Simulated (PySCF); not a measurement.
Run report: BH3, frequency calculation

The run: frequency calculation of BH3. Method and program: RKS PBE0-D4/def2-TZVP, density fitting (PySCF 2.14.0).

The geometry comes from this level: PBE0-D4/def2-TZVP.

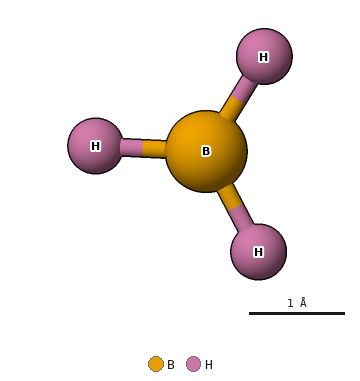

The structure (ball-and-stick view, seen at a tilt).

Key numbers

| quantity | value |
| --- | --- |
| outcome | converged |
| total energy | −722.9065 eV |
| hardware | 4 threads of Oxide Virtual Turin-like, 27 GiB of memory available, shared host |
| wall time | 6.3 s (CPU time 22 s) |
| peak memory | 0.72 GiB |

Input
```python
import json, numpy as np
from pyscf import gto, scf, dft, mp, cc
EV, BOHR = 27.211386245988, 0.529177210903
mol = gto.M(atom="""
B -1.038189 1.071789 -0.330000
H -1.150969 0.375214 -1.292443
H -1.477414 0.713714 0.720264
H -0.486312 2.126202 -0.417824
""", basis="def2-tzvp", charge=0, spin=0, max_memory=7225, verbose=0)
def mean_field(mol, dm=None):
    mf = dft.RKS(mol, xc="pbe0").density_fit()
    mf.conv_tol = 1e-9; mf.grids.level = 4
    mf.kernel(dm0=dm)
    if not mf.converged: mf = mf.newton().run(mf.mo_coeff, mf.mo_occ)
    assert mf.converged
    return mf
def d4(mol):
    from pyscf.dispersion.dftd4 import DFTD4Dispersion
    real = gto.M(atom=[(mol.atom_pure_symbol(i), mol.atom_coord(i)) for i in range(4)], unit='B', charge=mol.charge, spin=None, basis='def2-svp', verbose=0)
    r = DFTD4Dispersion(real, xc="pbe0", atm=True).get_dispersion(grad=True); return r["energy"], r["gradient"]
def energy_and_gradient(mol, dm=None):
    mf = mean_field(mol, dm); e, g = d4(mol)
    return mf, (mf.e_tot + e) * EV, (mf.nuc_grad_method().kernel()[:4] + g) * EV / BOHR
out = {}
from pyscf.hessian import thermo
mf = mean_field(mol); n = mol.natm; h = mf.Hessian().kernel(); x0 = mol.atom_coords()
for i in range(n):
    for a in range(3):
        g = []
        for s in (1, -1):
            x = x0.copy(); x[i, a] += s * 0.005; g.append(d4(mol.set_geom_(x, unit='B', inplace=False))[1])
        h[i, :, a, :] += (g[0] - g[1]) / 0.01
for i in range(n): h[i, i] -= h[i].sum(0)  # translational sum rule: the analytic Hessian lacks the grid's response
w = thermo.harmonic_analysis(mol, h, imaginary_freq=False)['freq_wavenumber']; r = w[w > 0] * 1.239842e-4; T = [298.15, 498.15, 698.15, 898.15]
print("Vibrations: " + " ".join(f"{a:.2f}" for a in w) + f" cm⁻¹, zero-point energy {r.sum() / 2:.6f} eV")
A = [r.sum() / 2 + 8.617333e-5 * t * np.log(1 - np.exp(-r / 8.617333e-5 / t)).sum() for t in T]
out.update(energy=(mf.e_tot + d4(mol)[0]) * EV, converged=True, hessian=(h.transpose(0, 2, 1, 3).reshape(3 * n, -1) * EV / BOHR**2).round(5).tolist(), temperatures=T, free_energy=A)
out['s2'] = mf.spin_square()[0]; out['nelec'] = mol.nelec
print(f"Total energy {out['energy']:.6f} eV, <S^2> {out['s2']:.4f}")
json.dump(out, open("out.json", "w"), default=float)
```

Launch command:
```bash
OMP_NUM_THREADS=4 python run.py
```

What the program printed
```
Vibrations: 1147.08 1189.75 1189.90 2556.54 2696.66 2697.00 cm⁻¹, zero-point energy 0.711479 eV
Total energy -722.906479 eV, <S^2> 0.0000
```

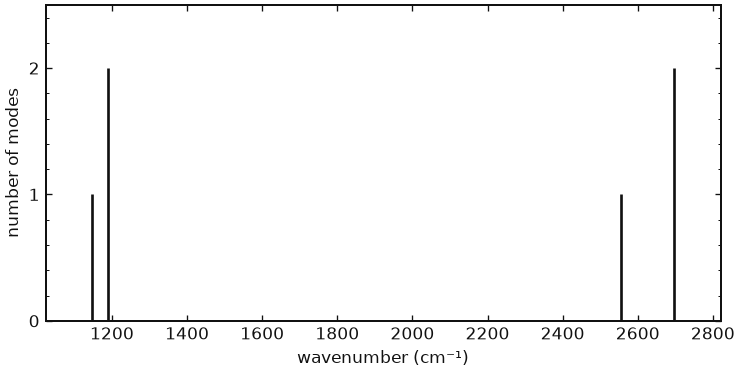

Harmonic vibrational wavenumbers from the force constants; neighbouring modes closer than 7 cm⁻¹ are counted in one stick. 6 modes from 1147 to 2697 cm⁻¹, none imaginary.
